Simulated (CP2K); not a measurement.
**singlet GeH2ClO− at 3 levels**

Aim: a comparison of 3 runs (B3LYP/6-31G*, AM1, PM3) of singlet GeH2ClO−. 

The calculation is run with CP2K 2026.2.

5 further runs of the same task are left out: 5 that didn't finish. Runs told in other sessions of the task aren't counted.

## (1) The structure to begin with

The species is GeH2ClO− (5 atoms), meant as a singlet with charge -1. SMILES of the parent species: `[O][GeH2][Cl]`. Geometry: relaxed at PBE0-D4/def2-TZVP. That shape belongs to the parent species and isn't relaxed for this state.

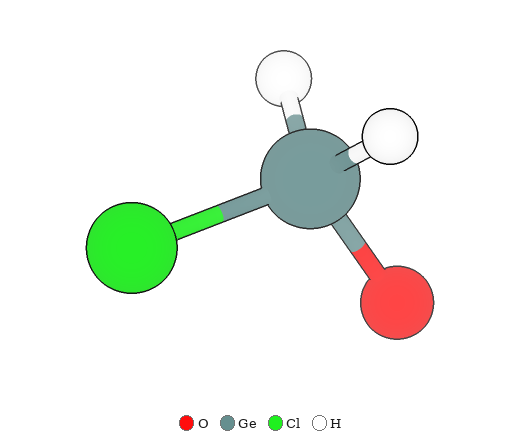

The structure, seen from a chosen angle (oxygen red, germanium teal, chlorine green, hydrogen white).

## (2) The energy at B3LYP/6-31G(d) (spherical functions) (run 1)

Contents of job.inp:

```
&GLOBAL
   PROJECT job
   RUN_TYPE ENERGY
   PRINT_LEVEL MEDIUM
&END GLOBAL

&FORCE_EVAL
   METHOD Quickstep
   &DFT
      BASIS_SET_FILE_NAME ./6_31gs.basis
      POTENTIAL_FILE_NAME POTENTIAL
      CHARGE -1
      &QS
         METHOD GAPW
         EPS_DEFAULT 1.0E-10
      &END QS
      &MGRID
         CUTOFF 280
         REL_CUTOFF 50
         NGRIDS 4
      &END MGRID
      ! cluster boundary conditions
      &POISSON
         PERIODIC NONE
         POISSON_SOLVER WAVELET
      &END POISSON
      ! self-consistent field
      &SCF
         SCF_GUESS ATOMIC
         EPS_SCF 1.0E-07
         MAX_SCF 150
         ADDED_MOS 5
         &DIAGONALIZATION
            ALGORITHM STANDARD
         &END DIAGONALIZATION
         &MIXING
            METHOD DIRECT_P_MIXING
            ALPHA 0.4
         &END MIXING
      &END SCF
      ! functional
      &XC
         &XC_FUNCTIONAL
            &HYB_GGA_XC_B3LYP
            &END HYB_GGA_XC_B3LYP
         &END XC_FUNCTIONAL
         ! exact exchange
         &HF
            FRACTION 0.2
            &SCREENING
               EPS_SCHWARZ 1.0E-10
            &END SCREENING
            &MEMORY
               MAX_MEMORY 1050
            &END MEMORY
         &END HF
      &END XC
      ! extra output
      &PRINT
         &MOMENTS
            PERIODIC F
            REFERENCE COM
            MAX_MOMENT 1
         &END MOMENTS
         &MO ON
            ENERGIES T
            OCCUPATION_NUMBERS T
            NDIGITS 6
            &EACH
               QS_SCF 0
            &END EACH
            ADD_LAST NUMERIC
         &END MO
         &LOWDIN ON
         &END LOWDIN
         &HIRSHFELD OFF
         &END HIRSHFELD
         &MO_MOLDEN ON
            NDIGITS 8
         &END MO_MOLDEN
      &END PRINT
   &END DFT
   ! atoms, cell and kinds
   &SUBSYS
      ! box in angstrom
      &CELL
         ABC 12.8 12.8 12.8
         PERIODIC NONE
      &END CELL
      &COORD
         O     -0.272400    -0.591800     1.625500
         Ge     0.123700    -0.081200    -0.034500
         Cl    -1.347100     1.290100    -0.778900
         H      0.081000    -1.343800    -0.899000
         H      1.464600     0.653000     0.045400
      &END COORD
      &TOPOLOGY
         &CENTER_COORDINATES
         &END CENTER_COORDINATES
      &END TOPOLOGY
      &KIND O
         BASIS_SET 6-31Gs
         POTENTIAL ALL
         LEBEDEV_GRID 194
         RADIAL_GRID 100
      &END KIND
      &KIND Ge
         BASIS_SET 6-31Gs
         POTENTIAL ALL
         LEBEDEV_GRID 194
         RADIAL_GRID 100
      &END KIND
      &KIND Cl
         BASIS_SET 6-31Gs
         POTENTIAL ALL
         LEBEDEV_GRID 194
         RADIAL_GRID 100
      &END KIND
      &KIND H
         BASIS_SET 6-31Gs
         POTENTIAL ALL
         LEBEDEV_GRID 194
         RADIAL_GRID 100
      &END KIND
   &END SUBSYS
&END FORCE_EVAL
```

Run with:

```
$ OMP_NUM_THREADS=1 cp2k.psmp -i job.inp > job.out 2>&1
```

The log of the run:

```text
CP2K| version string:                                       CP2K version 2026.2
[...]
 GLOBAL| Method name                                                        CP2K
[...]
 GLOBAL| Run type                                                         ENERGY
[...]
 DFT| Spin restricted Kohn-Sham (RKS) calculation                            RKS
 DFT| Multiplicity                                                             1
[...]
 DFT| Charge                                                                  -1
[...]
 FUNCTIONAL| HYB_GGA_XC_B3LYP:
[...]
 QS| Method:                                                                GAPW
[...]
 QS| Density cutoff [a.u.]:                                                140.0
[...]
 QS| Relative density cutoff [a.u.]:                                        25.0
[...]
                             - Atoms:                                          5
[...]
                             - Spherical basis functions:                     68
[...]
 Number of electrons:                                                         60
[...]
     1 P_Mix/Diag. 0.40E+00    8.4     1.30000043     -2639.1023212722 -2.64E+03
[...]
    17 DIIS/Diag.  0.19E-06    2.6     0.00000003     -2613.4350570369  0.00E+00
  *** SCF run converged in    17 steps ***
[...]
  Overlap energy of the core charge distribution:               0.00001263470707
  Self energy of the core charge distribution:               -809.50880338759669
  Core Hamiltonian energy:                                  -1974.67118441864704
  Hartree energy:                                             190.77552752481944
  Exchange-correlation energy:                                -17.87900546442065
  Hartree-Fock Exchange energy:                               -22.81824926558818
[...]
 ENERGY| Total FORCE_EVAL ( QS ) energy [hartree]          -2613.435057036869239
[...]
```

Wall time 53 s (1 thread of Arm Neoverse V2, shared host); peak memory 0.97 GiB.

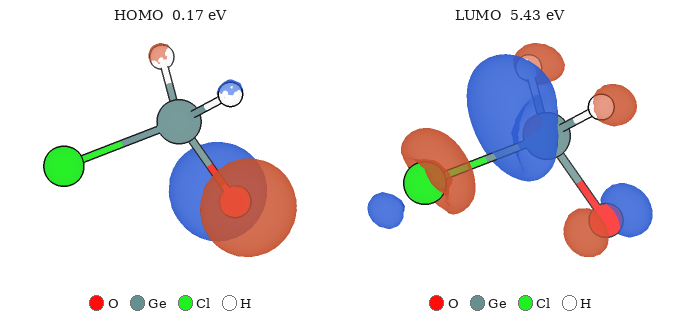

Frontier orbitals of this run, surfaces at ±0.2 Å^-3/2.

## (3) A single-point energy at AM1 (run 2)

Contents of molecule.inp:

```
&FORCE_EVAL
  METHOD QUICKSTEP
  &DFT
    CHARGE -1
    MULTIPLICITY 1
    # Quickstep
    &QS
      METHOD AM1
      EPS_DEFAULT 1.0E-10
      &SE
        &COULOMB
          CUTOFF [angstrom] 50
          RC_RANGE [angstrom] 0
        &END COULOMB
        &EXCHANGE
          CUTOFF [angstrom] 50
          RC_RANGE [angstrom] 0
        &END EXCHANGE
      &END SE
    &END QS
    # cluster boundary conditions
    &POISSON
      PERIODIC NONE
      POISSON_SOLVER ANALYTIC
    &END POISSON
    # SCF settings
    &SCF
      SCF_GUESS ATOMIC
      EPS_SCF 1.0E-06
      MAX_SCF 50
      &OT ON
        MINIMIZER DIIS
        PRECONDITIONER FULL_SINGLE_INVERSE
      &END OT
      &OUTER_SCF
        EPS_SCF 1.0E-06
        MAX_SCF 8
      &END OUTER_SCF
    &END SCF
    # extra output
    &PRINT
      &MOMENTS
        PERIODIC F
        REFERENCE COM
        MAX_MOMENT 1
      &END MOMENTS
      &MO_CUBES
        NLUMO 1
        NHOMO -1
        WRITE_CUBE F
      &END MO_CUBES
      &HIRSHFELD OFF
      &END HIRSHFELD
    &END PRINT
  &END DFT
  # structure
  &SUBSYS
    # box in angstrom
    &CELL
      ABC [angstrom] 18.8 18.6 18.5
      PERIODIC NONE
    &END CELL
    &COORD
      O     -0.272400    -0.591800     1.625500
      Ge     0.123700    -0.081200    -0.034500
      Cl    -1.347100     1.290100    -0.778900
      H      0.081000    -1.343800    -0.899000
      H      1.464600     0.653000     0.045400
    &END COORD
    &TOPOLOGY
      &CENTER_COORDINATES
      &END CENTER_COORDINATES
    &END TOPOLOGY
  &END SUBSYS
&END FORCE_EVAL

&GLOBAL
  PROJECT molecule
  RUN_TYPE ENERGY
  PRINT_LEVEL MEDIUM
&END GLOBAL
```

Run with:

```
$ OMP_NUM_THREADS=1 cp2k.psmp -i molecule.inp > molecule.out 2>&1
```

The log of the run:

```text
CP2K| version string:                                       CP2K version 2026.2
[...]
 GLOBAL| Method name                                                        CP2K
[...]
 GLOBAL| Run type                                                         ENERGY
[...]
                             - Atoms:                                          5
[...]
                             - Spherical basis functions:                     14
[...]
 Number of electrons:                                                         20
[...]
     1 OT DIIS     0.80E-01    0.0     0.33747384       -28.3390939444 -2.83E+01
[...]
    37 OT DIIS     0.80E-01    0.0     0.00000081       -29.6056875349 -3.93E-11
  *** SCF run converged in    37 steps ***
  Core-core repulsion energy [eV]:                            702.86209914550830
  Core Hamiltonian energy [eV]:                             -1370.22885197325900
  Two-electron integral energy [eV]:                         -276.48995004192079
  Electronic energy [eV]:                                   -1508.47382699421951
  Total energy [eV]:                                         -805.61172784871121
  Atomic reference energy [eV]:                               802.03893354413663
  Heat of formation [kcal/mol]:                               -82.39060048197152
[...]
 SE_DIPOLE| Moment [Debye]         -1.49954629      -0.80360910       3.89688024
 SE_DIPOLE| Derivative [a.u.]       0.00000000       0.00000000       0.00000000
 *** WARNING in qs_scf_post_se.F:140 :: Printing of MO cube files not ***
 *** implemented for Semi-Empirical method.                           ***
 ENERGY| Total FORCE_EVAL ( QS ) energy [hartree]            -29.605687534873667
[...]
```

Wall time 0.4 s (1 thread of Arm Neoverse V2, shared host).

## (4) A single-point energy at PM3 (run 3)

Contents of molecule.xyz:

```xyz
5

O     -0.272400    -0.591800     1.625500
Ge     0.123700    -0.081200    -0.034500
Cl    -1.347100     1.290100    -0.778900
H      0.081000    -1.343800    -0.899000
H      1.464600     0.653000     0.045400
```

Contents of gas.inp:

```
&GLOBAL
    PROJECT_NAME gas
    RUN_TYPE ENERGY
    PRINT_LEVEL MEDIUM
&END
&FORCE_EVAL
    METHOD QUICKSTEP
    &DFT
        CHARGE -1
        MULTIPLICITY 1
        # Quickstep
        &QS
            METHOD PM3
            EPS_DEFAULT 1.0E-10
            &SE
                &COULOMB
                    CUTOFF [angstrom] 50
                    RC_RANGE [angstrom] 0
                &END
                &EXCHANGE
                    CUTOFF [angstrom] 50
                    RC_RANGE [angstrom] 0
                &END
            &END
        &END
        # no periodic images
        &POISSON
            PERIODIC NONE
            POISSON_SOLVER ANALYTIC
        &END
        &SCF
            SCF_GUESS ATOMIC
            EPS_SCF 1.0E-06
            MAX_SCF 40
            &OT ON
                MINIMIZER DIIS
                PRECONDITIONER FULL_ALL
            &END
            &OUTER_SCF
                EPS_SCF 1.0E-06
                MAX_SCF 5
            &END
        &END
        # extra output
        &PRINT
            &MOMENTS
                PERIODIC F
                REFERENCE COM
                MAX_MOMENT 1
            &END
            &MO_CUBES
                NLUMO 5
                NHOMO -1
                WRITE_CUBE F
            &END
            &HIRSHFELD OFF
            &END
        &END
    &END
    # atoms, cell and kinds
    &SUBSYS
        &CELL
            ABC [angstrom] 12.8 12.6 12.5
            PERIODIC NONE
        &END
        &TOPOLOGY
            COORD_FILE_NAME molecule.xyz
            COORD_FILE_FORMAT XYZ
            &CENTER_COORDINATES
            &END
        &END
    &END
&END
```

Run with:

```
$ OMP_NUM_THREADS=1 cp2k.psmp -i gas.inp -o gas.out
```

The log of the run:

```text
CP2K| version string:                                       CP2K version 2026.2
[...]
 GLOBAL| Method name                                                        CP2K
[...]
 GLOBAL| Run type                                                         ENERGY
[...]
                             - Atoms:                                          5
[...]
                             - Spherical basis functions:                     14
[...]
 Number of electrons:                                                         20
[...]
     1 OT DIIS     0.15E+00    0.0     0.24260382       -25.3262725468 -2.53E+01
[...]
    22 OT DIIS     0.15E+00    0.0     0.00000056       -26.8363255834 -3.69E-11
  *** SCF run converged in    22 steps ***
  Core-core repulsion energy [eV]:                            649.99381297481466
  Core Hamiltonian energy [eV]:                             -1180.66141515401591
  Two-electron integral energy [eV]:                         -399.17190914036644
  Electronic energy [eV]:                                   -1380.24736972419919
  Total energy [eV]:                                         -730.25355674938430
  Atomic reference energy [eV]:                               726.93904464413663
  Heat of formation [kcal/mol]:                               -76.43447099836190
[...]
 SE_DIPOLE| Moment [Debye]         -1.80179666      -0.57462449       3.85519473
 SE_DIPOLE| Derivative [a.u.]       0.00000000       0.00000000       0.00000000
 *** WARNING in qs_scf_post_se.F:140 :: Printing of MO cube files not ***
 *** implemented for Semi-Empirical method.                           ***
 ENERGY| Total FORCE_EVAL ( QS ) energy [hartree]            -26.836325583398708
[...]
```

Run time: 0.32 s. Hardware: 1 thread of Arm Neoverse V2, shared host.

## (5) All runs side by side

| run | level | scheme | SCF convergence threshold | energy (Eh) | wall time |
| --- | --- | --- | --- | --- | --- |
| 1 | B3LYP/6-31G* (spherical functions) | GAPW | 1e-07 | -2613.435057 | 53 s |
| 2 | AM1 | – | 1e-06 | -29.605688 | 0.4 s |
| 3 | PM3 | – | 1e-06 | -26.836326 | 0.32 s |

## (6) Outcome

| quantity | value |
| --- | --- |
| run 3: total energy | -26.83633 Eh |
| run 3: heat of formation | -76.4 kcal/mol |

What this shows: In run 1 the HOMO lies above zero, from self-interaction, a short basis or an electron that isn't bound. Force-field and semi-empirical energies have zeros of their own, so their totals don't compare. All runs together took 54 s, the longest 53 s.
